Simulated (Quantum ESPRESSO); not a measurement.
Relaxation of cell and atoms of TiC (part 1 of 2)

The run: relaxation of cell and atoms of TiC (Fm-3m, 2 atoms in the cell). Method and program: Kohn-Sham DFT of a periodic cell, RPBE, SSSP 1.3 efficiency PBE, no spin polarisation (Quantum ESPRESSO 7.5).

The structure was built on a prototype by a generator; it need not be a known phase.

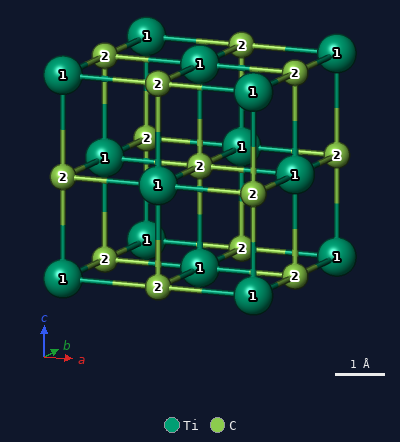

Fig. 1: The structure (ball-and-stick view of the cell 4 times as large as that of the calculation, set on its symmetry axes, seen slightly off an axis; atoms are numbered from 1 in the order of the input). Near neighbours in the crystal (not all of them lie inside the picture): Ti has 6 C at 2.17 Å; C has 6 Ti at 2.17 Å.

**Input**
```
&CONTROL
  calculation = 'vc-relax'
  prefix = 'pwscf'
  outdir = './tmp'
  pseudo_dir = './pseudo'
  tprnfor = .true.
  tstress = .true.
  disk_io = 'low'
  nstep = 40
  forc_conv_thr = 0.0004
  etot_conv_thr = 1d-05
/
&SYSTEM
  ibrav = 0
  nat = 2
  ntyp = 2
  ecutwfc = 55
  ecutrho = 440
  nbnd = 14
  input_dft = 'rpbe'
  occupations = 'smearing'
  smearing = 'mv'
  degauss = 0.00734986
/
&ELECTRONS
  conv_thr = 4d-10
  electron_maxstep = 120
  mixing_beta = 0.5
/
&IONS
  ion_dynamics = 'bfgs'
/
&CELL
  cell_dynamics = 'bfgs'
  press = 0
  press_conv_thr = 0.3
/
ATOMIC_SPECIES
Ti    47.8670 ti_pbe_v1.4.uspp.F.UPF
C     12.0110 C.pbe-n-kjpaw_psl.1.0.0.UPF
CELL_PARAMETERS angstrom
   0.0000000000    2.1650000000    2.1650000000
   2.1650000000    0.0000000000    2.1650000000
   2.1650000000    2.1650000000    0.0000000000
ATOMIC_POSITIONS crystal
Ti     0.0000000000    0.0000000000    0.0000000000
C      0.5000000000    0.5000000000    0.5000000000
K_POINTS automatic
16 16 16 0 0 0
```

Machine: 4 threads of Intel Xeon @ 2.90GHz (Ice Lake), 192 GiB of memory available, shared host.

Launch command:
```bash
OMP_NUM_THREADS=1 mpirun -n 4 pw.x -nk 4 -in pw.in > pw.out
```

**Output**
```
This program is part of the open-source Quantum ESPRESSO suite
     for quantum simulation of materials; please cite
         "P. Giannozzi et al., J. Phys.:Condens. Matter 21 395502 (2009);
         "P. Giannozzi et al., J. Phys.:Condens. Matter 29 465901 (2017);
         "P. Giannozzi et al., J. Chem. Phys. 152 154105 (2020);
          URL
     in publications or presentations arising from this work. More details at

     file C.pbe-n-kjpaw_psl.1.0.0.UPF: wavefunction(s)  2S 2P renormalized

     IMPORTANT: XC functional enforced from input :
     Exchange-correlation= RPBE
                           (   1   4  44   4   0   0   0)
     Any further DFT definition will be discarded
     Please, verify this is what you really want

     Message from routine setup:
     using ibrav=0 with symmetry is DISCOURAGED, use correct ibrav instead

     K-points division:     npool     =       4
     Subspace diagonalization in iterative solution of the eigenvalue problem:
     a serial algorithm will be used

     G-vector sticks info
     --------------------
     sticks:   dense  smooth     PW     G-vecs:    dense   smooth      PW
     Sum        1027     511    163                21331     7631    1411

     Using Slab Decomposition

     bravais-lattice index     =            0
     lattice parameter (alat)  =       5.7859  a.u.
     unit-cell volume          =     136.9621 (a.u.)^3
     number of atoms/cell      =            2
     number of atomic types    =            2
     number of electrons       =        16.00
     number of Kohn-Sham states=           14
     kinetic-energy cutoff     =      55.0000  Ry
     charge density cutoff     =     440.0000  Ry
     scf convergence threshold =      4.0E-10
     mixing beta               =       0.5000
     number of iterations used =            8  plain     mixing
     energy convergence thresh.=      1.0E-05
     force convergence thresh. =      4.0E-04
     press convergence thresh. =      3.0E-01
     Exchange-correlation= RPBE
                           (   1   4  44   4   0   0   0)
     nstep                     =           40

     celldm(1)=   5.785911  celldm(2)=   0.000000  celldm(3)=   0.000000
     celldm(4)=   0.000000  celldm(5)=   0.000000  celldm(6)=   0.000000

     crystal axes: (cart. coord. in units of alat)
               a(1) = (   0.000000   0.707107   0.707107 )
               a(2) = (   0.707107   0.000000   0.707107 )
               a(3) = (   0.707107   0.707107   0.000000 )

     reciprocal axes: (cart. coord. in units 2 pi/alat)
               b(1) = ( -0.707107  0.707107  0.707107 )
               b(2) = (  0.707107 -0.707107  0.707107 )
               b(3) = (  0.707107  0.707107 -0.707107 )

     PseudoPot. # 1 for Ti read from file:
     ti_pbe_v1.4.uspp.F.UPF
     Pseudo is Ultrasoft + core correction, Zval = 12.0
     Generated by new atomic code, or converted to UPF format
     Using radial grid of  851 points,  6 beta functions with:
                l(1) =   0
                l(2) =   0
                l(3) =   1
                l(4) =   1
                l(5) =   2
                l(6) =   2
     Q(r) pseudized with  6 coefficients,  rinner =    1.000   1.000   1.000
                                                       1.000   1.000

     PseudoPot. # 2 for C  read from file:
     C.pbe-n-kjpaw_psl.1.0.0.UPF
     Pseudo is Projector augmented-wave + core cor, Zval =  4.0
     Generated using "atomic" code by A. Dal Corso  v.5.1
     Shape of augmentation charge: PSQ
     Using radial grid of 1073 points,  4 beta functions with:
                l(1) =   0
                l(2) =   0
                l(3) =   1
                l(4) =   1
     Q(r) pseudized with 0 coefficients

     atomic species   valence    mass     pseudopotential
     Ti               12.00    47.86700     Ti( 1.00)
     C                 4.00    12.01100     C ( 1.00)

     48 Sym. Ops., with inversion, found

   Cartesian axes

     site n.     atom                  positions (alat units)
         1        Ti     tau(   1) = (   0.0000000   0.0000000   0.0000000  )
         2        C      tau(   2) = (   0.7071068   0.7071068   0.7071068  )

     number of k points=   145  Marzari-Vanderbilt smearing, width (Ry)=  0.0073

     Number of k-points >= 100: set verbosity='high' to print them.

     Dense  grid:    21331 G-vectors     FFT dimensions: (  40,  40,  40)

     Smooth grid:     7631 G-vectors     FFT dimensions: (  27,  27,  27)

     Check: negative core charge=   -0.000005

     Initial potential from superposition of free atoms

     starting charge      14.9999, renormalised to      16.0000

     negative rho (up, down):  1.221E-03 0.000E+00
     Starting wfcs are   14 randomized atomic wfcs
     Checking if some PAW data can be deallocated...

     Self-consistent Calculation

     iteration #  1     ecut=    55.00 Ry     beta= 0.50
     Davidson diagonalization with overlap
     ethr =  1.00E-02,  avg # of iterations =  3.9

     negative rho (up, down):  2.124E-03 0.000E+00

     total energy              =    -137.51245126 Ry
     estimated scf accuracy    <       1.04907244 Ry

     iteration #  2     ecut=    55.00 Ry     beta= 0.50
     Davidson diagonalization with overlap
     ethr =  6.56E-03,  avg # of iterations =  2.1

     negative rho (up, down):  8.389E-04 0.000E+00

     total energy              =    -137.69155278 Ry
     estimated scf accuracy    <       1.48679727 Ry

     iteration #  3     ecut=    55.00 Ry     beta= 0.50
     Davidson diagonalization with overlap
     ethr =  6.56E-03,  avg # of iterations =  1.1

     negative rho (up, down):  8.317E-04 0.000E+00

     total energy              =    -137.95498325 Ry
     estimated scf accuracy    <       0.02588828 Ry

     iteration #  4     ecut=    55.00 Ry     beta= 0.50
     Davidson diagonalization with overlap
     ethr =  1.62E-04,  avg # of iterations =  2.1

     negative rho (up, down):  6.313E-04 0.000E+00

     total energy              =    -137.94859306 Ry
     estimated scf accuracy    <       0.01832449 Ry

     iteration #  5     ecut=    55.00 Ry     beta= 0.50
     Davidson diagonalization with overlap
     ethr =  1.15E-04,  avg # of iterations =  1.5

     negative rho (up, down):  5.307E-04 0.000E+00

     total energy              =    -137.95170497 Ry
     estimated scf accuracy    <       0.00142998 Ry

     iteration #  6     ecut=    55.00 Ry     beta= 0.50
     Davidson diagonalization with overlap
     ethr =  8.94E-06,  avg # of iterations =  2.7

     negative rho (up, down):  5.917E-04 0.000E+00

     total energy              =    -137.95171699 Ry
     estimated scf accuracy    <       0.00049147 Ry

     iteration #  7     ecut=    55.00 Ry     beta= 0.50
     Davidson diagonalization with overlap
     ethr =  3.07E-06,  avg # of iterations =  1.5

     negative rho (up, down):  5.594E-04 0.000E+00

     total energy              =    -137.95182804 Ry
     estimated scf accuracy    <       0.00004829 Ry

     iteration #  8     ecut=    55.00 Ry     beta= 0.50
     Davidson diagonalization with overlap
     ethr =  3.02E-07,  avg # of iterations =  1.0

     negative rho (up, down):  5.492E-04 0.000E+00

     total energy              =    -137.95182417 Ry
     estimated scf accuracy    <       0.00001563 Ry

     iteration #  9     ecut=    55.00 Ry     beta= 0.50
     Davidson diagonalization with overlap
     ethr =  9.77E-08,  avg # of iterations =  1.4

     negative rho (up, down):  5.491E-04 0.000E+00

     total energy              =    -137.95182681 Ry
     estimated scf accuracy    <       0.00000025 Ry

     iteration # 10     ecut=    55.00 Ry     beta= 0.50
     Davidson diagonalization with overlap
     ethr =  1.54E-09,  avg # of iterations =  2.2

     negative rho (up, down):  5.490E-04 0.000E+00

     total energy              =    -137.95182670 Ry
     estimated scf accuracy    <       0.00000030 Ry

     iteration # 11     ecut=    55.00 Ry     beta= 0.50
     Davidson diagonalization with overlap
     ethr =  1.54E-09,  avg # of iterations =  1.9

     negative rho (up, down):  5.465E-04 0.000E+00

     total energy              =    -137.95182674 Ry
     estimated scf accuracy    <       0.00000025 Ry

     iteration # 12     ecut=    55.00 Ry     beta= 0.50
     Davidson diagonalization with overlap
     ethr =  1.54E-09,  avg # of iterations =  2.8

     negative rho (up, down):  5.473E-04 0.000E+00

     total energy              =    -137.95182699 Ry
     estimated scf accuracy    <       0.00000179 Ry

     iteration # 13     ecut=    55.00 Ry     beta= 0.50
     Davidson diagonalization with overlap
     ethr =  1.54E-09,  avg # of iterations =  1.0

     negative rho (up, down):  5.487E-04 0.000E+00

     total energy              =    -137.95182676 Ry
     estimated scf accuracy    <       0.00000112 Ry

     iteration # 14     ecut=    55.00 Ry     beta= 0.50
     Davidson diagonalization with overlap
     ethr =  1.54E-09,  avg # of iterations =  2.0

     negative rho (up, down):  5.491E-04 0.000E+00

     total energy              =    -137.95182679 Ry
     estimated scf accuracy    <       0.00000014 Ry

     iteration # 15     ecut=    55.00 Ry     beta= 0.50
     Davidson diagonalization with overlap
     ethr =  9.02E-10,  avg # of iterations =  1.0

     negative rho (up, down):  5.494E-04 0.000E+00

     total energy              =    -137.95182679 Ry
     estimated scf accuracy    <       0.00000003 Ry

     iteration # 16     ecut=    55.00 Ry     beta= 0.50
     Davidson diagonalization with overlap
     ethr =  1.98E-10,  avg # of iterations =  1.8

     negative rho (up, down):  5.493E-04 0.000E+00

     End of self-consistent calculation

     Number of k-points >= 100: set verbosity='high' to print the bands.

     the Fermi energy is    14.8385 ev

!    total energy              =    -137.95182679 Ry
     estimated scf accuracy    <          2.4E-10 Ry
     smearing contrib. (-TS)   =      -0.00004267 Ry
     internal energy E=F+TS    =    -137.95178412 Ry

     The total energy is F=E-TS. E is the sum of the following terms:
     one-electron contribution =     -29.37572689 Ry
     hartree contribution      =      22.88374184 Ry
     xc contribution           =     -22.76625130 Ry
     ewald contribution        =    -102.43701099 Ry
     one-center paw contrib.   =      -6.25653678 Ry

     convergence has been achieved in  16 iterations

     negative rho (up, down):  5.493E-04 0.000E+00

     Forces acting on atoms (cartesian axes, Ry/au):

     atom    1 type  1   force =    -0.00000000    0.00000000    0.00000000
     atom    2 type  2   force =    -0.00000000    0.00000000    0.00000000

     Total force =     0.000000     Total SCF correction =     0.000000

     Computing stress (Cartesian axis) and pressure

     negative rho (up, down):  5.493E-04 0.000E+00
          total   stress  (Ry/bohr**3)                   (kbar)     P=       48.96
   0.00033279   0.00000000   0.00000000           48.96        0.00        0.00
   0.00000000   0.00033279  -0.00000000            0.00       48.96       -0.00
  -0.00000000  -0.00000000   0.00033279           -0.00       -0.00       48.96

     BFGS Geometry Optimization
     Energy error            =      1.1E-03 Ry
     Gradient error          =      1.7E-32 Ry/Bohr
     Cell gradient error     =      4.9E+01 kbar

     number of scf cycles    =   1
     number of bfgs steps    =   0

     enthalpy           new  =    -137.9518267935 Ry

     new trust radius        =       0.0194734070 bohr
     new conv_thr            =       0.0000000004 Ry

     new unit-cell volume =    140.40907 a.u.^3 (    20.80648 Ang^3 )
     density =      4.77879 g/cm^3

CELL_PARAMETERS (angstrom)
   0.000000000   2.183012322   2.183012322
   2.183012322   0.000000000   2.183012322
   2.183012322   2.183012322  -0.000000000

ATOMIC_POSITIONS (crystal)
Ti               0.0000000000        0.0000000000       -0.0000000000
C                0.5000000000        0.5000000000        0.5000000000

     NEW-OLD atomic charge density approx. for the potential
     New effective cutoffs (rho, wfc):  431.48   54.09

     Check: negative core charge=   -0.000004

     negative rho (up, down):  5.035E-04 0.000E+00

     Self-consistent Calculation

     iteration #  1     ecut=    55.00 Ry     beta= 0.50
     Davidson diagonalization with overlap
     ethr =  1.00E-06,  avg # of iterations =  3.6

     negative rho (up, down):  4.740E-04 0.000E+00

     total energy              =    -137.95219814 Ry
     estimated scf accuracy    <       0.00010135 Ry

     iteration #  2     ecut=    55.00 Ry     beta= 0.50
     Davidson diagonalization with overlap
     ethr =  6.33E-07,  avg # of iterations =  2.0

     negative rho (up, down):  4.829E-04 0.000E+00

     total energy              =    -137.95221497 Ry
     estimated scf accuracy    <       0.00019391 Ry

     iteration #  3     ecut=    55.00 Ry     beta= 0.50
     Davidson diagonalization with overlap
     ethr =  6.33E-07,  avg # of iterations =  1.1

     negative rho (up, down):  4.750E-04 0.000E+00

     total energy              =    -137.95224365 Ry
     estimated scf accuracy    <       0.00000051 Ry

     iteration #  4     ecut=    55.00 Ry     beta= 0.50
     Davidson diagonalization with overlap
     ethr =  3.18E-09,  avg # of iterations =  2.3

     negative rho (up, down):  4.740E-04 0.000E+00

     total energy              =    -137.95224383 Ry
     estimated scf accuracy    <       0.00000004 Ry

     iteration #  5     ecut=    55.00 Ry     beta= 0.50
     Davidson diagonalization with overlap
     ethr =  2.33E-10,  avg # of iterations =  1.4

     negative rho (up, down):  4.743E-04 0.000E+00

     total energy              =    -137.95224384 Ry
     estimated scf accuracy    <          5.0E-10 Ry

     iteration #  6     ecut=    55.00 Ry     beta= 0.50
     Davidson diagonalization with overlap
     ethr =  3.11E-12,  avg # of iterations =  2.1

     negative rho (up, down):  4.744E-04 0.000E+00

     End of self-consistent calculation

     Number of k-points >= 100: set verbosity='high' to print the bands.

     the Fermi energy is    14.4174 ev

!    total energy              =    -137.95224383 Ry
     estimated scf accuracy    <          6.2E-11 Ry
     smearing contrib. (-TS)   =      -0.00004340 Ry
     internal energy E=F+TS    =    -137.95220043 Ry

     The total energy is F=E-TS. E is the sum of the following terms:
     one-electron contribution =     -30.58705212 Ry
     hartree contribution      =      23.20931220 Ry
     xc contribution           =     -22.72647760 Ry
     ewald contribution        =    -101.59178974 Ry
     one-center paw contrib.   =      -6.25619318 Ry

     convergence has been achieved in   6 iterations

     negative rho (up, down):  4.744E-04 0.000E+00

     Forces acting on atoms (cartesian axes, Ry/au):

     atom    1 type  1   force =     0.00000000    0.00000000   -0.00000000
     atom    2 type  2   force =     0.00000000    0.00000000   -0.00000000

     Total force =     0.000000     Total SCF correction =     0.000000

     Computing stress (Cartesian axis) and pressure

     negative rho (up, down):  4.744E-04 0.000E+00
          total   stress  (Ry/bohr**3)                   (kbar)     P=      -12.04
  -0.00008187   0.00000000  -0.00000000          -12.04        0.00       -0.00
  -0.00000000  -0.00008187  -0.00000000           -0.00      -12.04       -0.00
  -0.00000000  -0.00000000  -0.00008187           -0.00       -0.00      -12.04

     Energy error            =      4.2E-04 Ry
     Gradient error          =      1.4E-33 Ry/Bohr
     Cell gradient error     =      1.2E+01 kbar

     number of scf cycles    =   2
     number of bfgs steps    =   1

     enthalpy           old  =    -137.9518267935 Ry
     enthalpy           new  =    -137.9522438345 Ry

     CASE: enthalpy          _new < enthalpy          _old

     new trust radius        =       0.0039122919 bohr
     new conv_thr            =            4.0E-12 Ry

     new unit-cell volume =    139.71484 a.u.^3 (    20.70360 Ang^3 )
     density =      4.80253 g/cm^3

CELL_PARAMETERS (angstrom)
   0.000000000   2.179408529   2.179408529
   2.179408529   0.000000000   2.179408529
   2.179408529   2.179408529  -0.000000000

ATOMIC_POSITIONS (crystal)
Ti               0.0000000000        0.0000000000       -0.0000000000
C                0.5000000000        0.5000000000        0.5000000000

     NEW-OLD atomic charge density approx. for the potential
     New effective cutoffs (rho, wfc):  432.91   54.27

     Check: negative core charge=   -0.000004

     negative rho (up, down):  4.839E-04 0.000E+00

     Self-consistent Calculation

     iteration #  1     ecut=    55.00 Ry     beta= 0.50
     Davidson diagonalization with overlap
     ethr =  1.00E-06,  avg # of iterations =  2.3

     Threshold (ethr) on eigenvalues was too large:
     Diagonalizing with lowered threshold

     Davidson diagonalization with overlap
     ethr =  2.27E-08,  avg # of iterations =  1.3

     negative rho (up, down):  4.898E-04 0.000E+00

     total energy              =    -137.95227147 Ry
     estimated scf accuracy    <       0.00000405 Ry

     iteration #  2     ecut=    55.00 Ry     beta= 0.50
     Davidson diagonalization with overlap
     ethr =  2.53E-08,  avg # of iterations =  2.0

     negative rho (up, down):  4.880E-04 0.000E+00

     total energy              =    -137.95227214 Ry
     estimated scf accuracy    <       0.00000764 Ry

     iteration #  3     ecut=    55.00 Ry     beta= 0.50
     Davidson diagonalization with overlap
     ethr =  2.53E-08,  avg # of iterations =  1.1

     negative rho (up, down):  4.897E-04 0.000E+00

     total energy              =    -137.95227325 Ry
     estimated scf accuracy    <       0.00000002 Ry

     iteration #  4     ecut=    55.00 Ry     beta= 0.50
     Davidson diagonalization with overlap
     ethr =  1.32E-10,  avg # of iterations =  2.2

     negative rho (up, down):  4.899E-04 0.000E+00

     total energy              =    -137.95227326 Ry
     estimated scf accuracy    <          1.3E-09 Ry

     iteration #  5     ecut=    55.00 Ry     beta= 0.50
     Davidson diagonalization with overlap
     ethr =  7.85E-12,  avg # of iterations =  1.7

     negative rho (up, down):  4.898E-04 0.000E+00

     total energy              =    -137.95227326 Ry
     estimated scf accuracy    <          3.0E-11 Ry

     iteration #  6     ecut=    55.00 Ry     beta= 0.50
     Davidson diagonalization with overlap
     ethr =  1.90E-13,  avg # of iterations =  2.1

     negative rho (up, down):  4.898E-04 0.000E+00
```
